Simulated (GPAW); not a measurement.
# CH3BCl2 (BCl2Me): levels of theory compared

We compute a comparison of 3 runs (LDA (PW92)/real-space grid, PBE/real-space grid, PBE/dzp) of CH3BCl2 (BCl2Me). 

The results are computed with GPAW 26.7.0.

5 further runs of the same task are left out: 1 that didn't finish, 4 set aside as unsound or not needed.

## 1. The molecule

CH3BCl2 has 7 atoms, charge 0, and is taken as a singlet. As SMILES, `CB(Cl)Cl`. The shape is that of a GFN2-xTB optimisation.

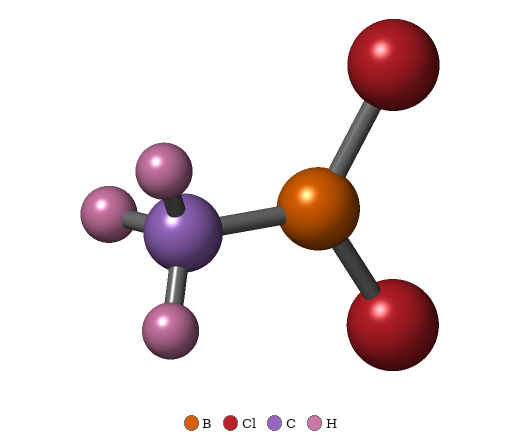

Viewed from a chosen angle; boron orange, chlorine red, carbon purple, hydrogen pink.

## 2. The charge distribution at LDA (PW92)/real-space grid (scalar-relativistic datasets) (run 1)

The input, sp.py:

```python
import numpy as np
from ase import Atoms
from ase.units import Bohr, Debye
from gpaw import GPAW

positions_bohr = np.array(
              [[  0.770385,   1.350701,   0.019748],
               [  4.019825,   1.403159,   0.040516],
               [ -0.803134,   4.188351,  -0.084527],
               [ -0.719608,  -1.238281,   0.033769],
               [ -0.887812,  -1.964314,  -1.887081],
               [ -2.630763,  -1.049195,   0.762183],
               [  0.251088,  -2.690422,   1.115392]])
molecule = Atoms(["B", "Cl", "Cl", "C", "H", "H", "H"], positions=positions_bohr * Bohr)
molecule.center(vacuum=4.5)

gpaw_calc = GPAW(mode="fd", h=0.16, xc="LDA", maxiter=120, txt="-")
molecule.calc = gpaw_calc

energy = molecule.get_potential_energy()
print(f"Energy: {energy:.5f} eV")
forces = molecule.get_forces()
print("Forces (eV/Ang)")
for symbol, f in zip(molecule.symbols, forces):
    print(f'{symbol:2} {f[0]:9.4f} {f[1]:9.4f} {f[2]:9.4f}')
dipole = molecule.get_dipole_moment() / Debye
print(f"Dipole: {np.linalg.norm(dipole):.3f} D")
homo, lumo = gpaw_calc.get_homo_lumo()
print(f"HOMO = {homo:.3f} eV")
print(f"LUMO                    {lumo:.3f} eV")
print(f"Gap: {lumo - homo:.3f} eV")

nsc = {}
for xc in ["MGGA_X_R2SCAN+MGGA_C_R2SCAN", "GGA_X_B88+GGA_C_PW91", "GGA_X_PBEINT+GGA_C_PBEINT", "TPSS", "PBE", "MGGA_X_MS2+GGA_C_REGTPSS", "GGA_X_SOGGA11+GGA_C_SOGGA11", "GGA_XC_B97_D", "PBEsol", "BLYP"]:
    nsc[xc] = energy + gpaw_calc.get_xc_difference(xc)
    print(f'{xc:32} {nsc[xc]:12.4f} eV')
```

Launch:

```console
python sp.py
```

Output:

```text
[...]
Number of symmetries: 1
[...]
  Number of IBZ points: 1
[...]
Spin-components: 1 (collinear spins)
Bands:           19
[...]
  Valence electrons: 24.0
[...]
  Grid points: [80 80 68]
  Charge: 0.0  # |e|
[...]
    cutoffs:
[...]
occupation numbers:
  # Zero width
[...]
xc functional:
  name: None
[...]
|iter     |     time |      energy | eigst |  dens |
[...]
|iter:   1| 00:00:04 |  -39.038156 | +1.19 |       |
[...]
|iter:  14| 00:00:33 |  -35.176811c| -7.79c| -5.56c|
Converged in 14 steps
[...]
Energy contributions relative to reference atoms: (reference = -26756.062963)
Energy contributions:
  Kinetic:          38.426931
  Coulomb:         -41.002356
  Zero:              0.299263
  External:          0.000000
  Xc:              -32.900649
  Entropy:           0.000000
  Spinorbit:         0.000000
  ----------------------------
  Free energy:     -35.176811
  Extrapolated:    -35.176811
dipole moment: (-0.128317, -0.224246, -0.008142)  # |e|*Ang
Fermi level: -5.068
Eigenvalues  # (at kpt = [0.000, 0.000, 0.000])
| band index |      eig [eV] | occ [0-2] |
|------------|---------------|-----------|
|          0 |       -21.929 |     2.000 |
|        ... |               |           |
|          4 |       -11.200 |     2.000 |
|          5 |       -10.503 |     2.000 |
|          6 |       -10.220 |     2.000 |
|          7 |        -9.584 |     2.000 |
|          8 |        -9.156 |     2.000 |
|          9 |        -8.298 |     2.000 |
|         10 |        -7.802 |     2.000 |
|         11 |        -7.686 |     2.000 |
|         12 |        -2.451 |     0.000 |
|         13 |        -0.535 |     0.000 |
[...]
Gap: 5.235 eV
Transition (v -> c):
[...]
Forces (eV/Ang)
B    -0.7017   -1.2726   -0.0178
Cl    0.5412    0.0149   -0.0067
Cl   -0.2883    0.4905   -0.0198
C     0.5441    1.0333    0.1850
H     0.0196   -0.0911   -0.4698
H    -0.3914    0.1339    0.1237
H     0.2989   -0.2744    0.2014
Dipole: 1.242 D
HOMO = -7.686 eV
LUMO                    -2.451 eV
Gap: 5.235 eV
MGGA_X_R2SCAN+MGGA_C_R2SCAN         -130.9483 eV
GGA_X_B88+GGA_C_PW91                -134.6258 eV
GGA_X_PBEINT+GGA_C_PBEINT            -79.3887 eV
[...]
PBE                                 -121.2555 eV
MGGA_X_MS2+GGA_C_REGTPSS            -134.5410 eV
GGA_X_SOGGA11+GGA_C_SOGGA11         -133.9166 eV
GGA_XC_B97_D                        -133.8254 eV
PBEsol                               -75.6542 eV
BLYP                                -133.1172 eV
```

Wall time 48 s (1 thread of Arm Neoverse V1, shared host); peak memory 1.1 GiB.

## 3. Energy and one-electron properties at PBE/real-space grid (scalar-relativistic datasets) (run 2)

The input, mol.xyz:

```xyz
7

B      0.407670     0.714760     0.010450
Cl     2.127200     0.742520     0.021440
Cl    -0.425000     2.216380    -0.044730
C     -0.380800    -0.655270     0.017870
H     -0.469810    -1.039470    -0.998600
H     -1.392140    -0.555210     0.403330
H      0.132870    -1.423710     0.590240
```

The input, calc.py:

```python
import numpy as np
from ase.io import read
from ase.units import Debye
from gpaw import GPAW

# Structure
molecule = read('mol.xyz')
molecule.center(vacuum=4.5)

# Calculator
calculator = GPAW(mode='fd', h=0.18, xc='PBE', maxiter=150, txt='-')
molecule.calc = calculator

energy = molecule.get_potential_energy()
print(f'Energy = {energy:.5f} eV')
forces = molecule.get_forces()
print('Forces (eV/Ang)')
for symbol, f in zip(molecule.symbols, forces):
    print(f'{symbol:2} {f[0]:9.4f} {f[1]:9.4f} {f[2]:9.4f}')
dipole = molecule.get_dipole_moment() / Debye
print(f'Dipole = {np.linalg.norm(dipole):.3f} D')
homo, lumo = calculator.get_homo_lumo()
print(f'HOMO = {homo:.3f} eV')
print(f'LUMO = {lumo:.3f} eV')
print(f'Gap                     {lumo - homo:.3f} eV')
```

Launch:

```console
python calc.py > calc.log
```

Output:

```text
[...]
Number of symmetries: 1
[...]
  Number of IBZ points: 1
[...]
Spin-components: 1 (collinear spins)
Bands:           19
[...]
  Valence electrons: 24.0
[...]
  Grid points: [68 72 60]
  Charge: 0.0  # |e|
[...]
    cutoffs:
[...]
occupation numbers:
  # Zero width
[...]
xc functional:
  name: PBE with 2 nearest neighbor stencil
[...]
|iter     |     time |      energy | eigst |  dens |
[...]
|iter:   1| 00:00:03 |  -36.378545 | +1.07 |       |
[...]
|iter:  14| 00:00:26 |  -33.115289c| -7.56c| -5.68c|
Converged in 14 steps
[...]
Energy contributions relative to reference atoms: (reference = -26844.486961)
Energy contributions:
  Kinetic:          37.387754
  Coulomb:         -40.219539
  Zero:              0.398187
  External:          0.000000
  Xc:              -30.681690
  Entropy:           0.000000
  Spinorbit:         0.000000
  ----------------------------
  Free energy:     -33.115289
  Extrapolated:    -33.115289
dipole moment: (-0.123540, -0.215319, -0.006705)  # |e|*Ang
Fermi level: -4.893
Eigenvalues  # (at kpt = [0.000, 0.000, 0.000])
| band index |      eig [eV] | occ [0-2] |
|------------|---------------|-----------|
|          0 |       -21.890 |     2.000 |
|        ... |               |           |
|          4 |       -11.071 |     2.000 |
|          5 |       -10.400 |     2.000 |
|          6 |       -10.079 |     2.000 |
|          7 |        -9.512 |     2.000 |
|          8 |        -9.043 |     2.000 |
|          9 |        -8.170 |     2.000 |
|         10 |        -7.677 |     2.000 |
|         11 |        -7.571 |     2.000 |
|         12 |        -2.214 |     0.000 |
|         13 |        -0.495 |     0.000 |
[...]
Gap: 5.357 eV
Transition (v -> c):
[...]
Forces (eV/Ang)
B    -0.7114   -1.2628   -0.0216
Cl    1.0840   -0.0272   -0.0131
Cl   -0.5471    0.9481   -0.0254
C     0.2532    0.5782    0.1823
H     0.0154   -0.0872   -0.4217
H    -0.3442    0.1029    0.1024
H     0.2434   -0.2359    0.1775
Dipole = 1.193 D
HOMO = -7.571 eV
LUMO = -2.214 eV
Gap                     5.357 eV
```

Wall time 27 s (1 thread of Arm Neoverse V1, shared host); peak memory 0.84 GiB.

## 4. The charge distribution at PBE/dzp (scalar-relativistic datasets) (run 3)

The input, CH3BCl2.xyz:

```xyz
7

B      0.407670     0.714760     0.010450
Cl     2.127200     0.742520     0.021440
Cl    -0.425000     2.216380    -0.044730
C     -0.380800    -0.655270     0.017870
H     -0.469810    -1.039470    -0.998600
H     -1.392140    -0.555210     0.403330
H      0.132870    -1.423710     0.590240
```

The input, sp.py:

```python
import numpy as np
from ase.io import read
from ase.units import Debye
from gpaw import GPAW

# Geometry
system = read("CH3BCl2.xyz")
system.center(vacuum=4.5)

# Ground state
calculator = GPAW(mode="lcao", maxiter=150, basis="dzp", xc="PBE", h=0.18, txt="-")
system.calc = calculator

energy = system.get_potential_energy()
print(f"Energy = {energy:.5f} eV")
forces = system.get_forces()
print("Forces (eV/Ang)")
for symbol, f in zip(system.symbols, forces):
    print(f'{symbol:2} {f[0]:9.4f} {f[1]:9.4f} {f[2]:9.4f}')
dipole = system.get_dipole_moment() / Debye
print(f"Dipole                  {np.linalg.norm(dipole):.3f} D")
homo, lumo = calculator.get_homo_lumo()
print(f"HOMO                    {homo:.3f} eV")
print(f"LUMO = {lumo:.3f} eV")
print(f"Gap                     {lumo - homo:.3f} eV")
```

Launch:

```console
OMP_NUM_THREADS=1 python sp.py
```

Output:

```text
[...]
Number of symmetries: 1
[...]
  Number of IBZ points: 1
[...]
basis functions: 67
Spin-components: 1 (collinear spins)
Bands:           19
[...]
  Valence electrons: 24.0
[...]
  Grid points: [68 72 60]
  Charge: 0.0  # |e|
[...]
    cutoffs:
[...]
occupation numbers:
  # Zero width
[...]
xc functional:
  name: PBE with 2 nearest neighbor stencil
[...]
|iter     |     time |      energy | eigst |  dens |
[...]
|iter:   1| 00:00:05 |  -33.333637 |      c|       |
[...]
|iter:   9| 00:00:11 |  -31.586054c|      c| -4.55c|
Converged in 9 steps
[...]
Energy contributions relative to reference atoms: (reference = -26844.486961)
Energy contributions:
  Kinetic:          38.451090
  Coulomb:         -38.911193
  Zero:              0.176887
  External:          0.000000
  Xc:              -31.302839
  Entropy:           0.000000
  Spinorbit:         0.000000
  ----------------------------
  Free energy:     -31.586054
  Extrapolated:    -31.586054
dipole moment: (-0.080962, -0.141614, -0.011060)  # |e|*Ang
Fermi level: -4.418
Eigenvalues  # (at kpt = [0.000, 0.000, 0.000])
| band index |      eig [eV] | occ [0-2] |
|------------|---------------|-----------|
|          0 |       -21.501 |     2.000 |
|        ... |               |           |
|          4 |       -10.740 |     2.000 |
|          5 |       -10.149 |     2.000 |
|          6 |        -9.748 |     2.000 |
|          7 |        -9.238 |     2.000 |
|          8 |        -8.672 |     2.000 |
|          9 |        -7.719 |     2.000 |
|         10 |        -7.275 |     2.000 |
|         11 |        -7.118 |     2.000 |
|         12 |        -1.719 |     0.000 |
|         13 |         2.146 |     0.000 |
[...]
Gap: 5.399 eV
Transition (v -> c):
[...]
Forces (eV/Ang)
B    -0.7428   -1.3560   -0.0140
Cl    1.4352   -0.0467   -0.0067
Cl   -0.7537    1.2470   -0.0402
C     0.4341    0.9027    0.1809
H    -0.0340   -0.2713   -0.8924
H    -0.8370    0.1449    0.2944
H     0.4812   -0.6052    0.4532
Dipole                  0.785 D
HOMO                    -7.118 eV
LUMO = -1.719 eV
Gap                     5.399 eV
```

Run time: 12 s. Hardware: 1 thread of Arm Neoverse V1, shared host; peak memory 0.71 GiB.

## 5. The series

```tsv
run	level	grid spacing	iteration cap	energy (Eh)	dipole moment (D)	HOMO energy (eV)	LUMO energy (eV)	wall time
1	LDA (PW92)/real-space grid (scalar-relativistic datasets)	0.16	120	-984.559902	1.24	-7.69	-2.45	48 s
2	PBE/real-space grid (scalar-relativistic datasets)	0.18	150	-987.733664	1.19	-7.57	-2.21	27 s
3	PBE/dzp (scalar-relativistic datasets)	0.18	150	-987.677466	0.79	-7.12	-1.72	12 s
```

## 6. Summary of results

```
                                                     quantity        value
run 3: energy as printed (from the program's reference atoms)  -31.5861 eV
                                         run 3: dipole moment       0.79 D
                                           run 3: HOMO energy     -7.12 eV
                                           run 3: LUMO energy     -1.72 eV
                                         run 3: HOMO–LUMO gap      5.40 eV
                              run 3: largest force on an atom   1.546 eV/Å
```

What this shows: The dipole moment (its size) runs from 0.79 D (PBE/dzp) to 1.24 D (LDA (PW92)/real-space grid). The two ends differ in method and basis. The HOMO–LUMO gap runs from 5.23 eV (LDA (PW92)/real-space grid) to 5.40 eV (PBE/dzp). Totals of different functionals can't be ranked against each other. All runs together took 87 s, the longest 48 s.
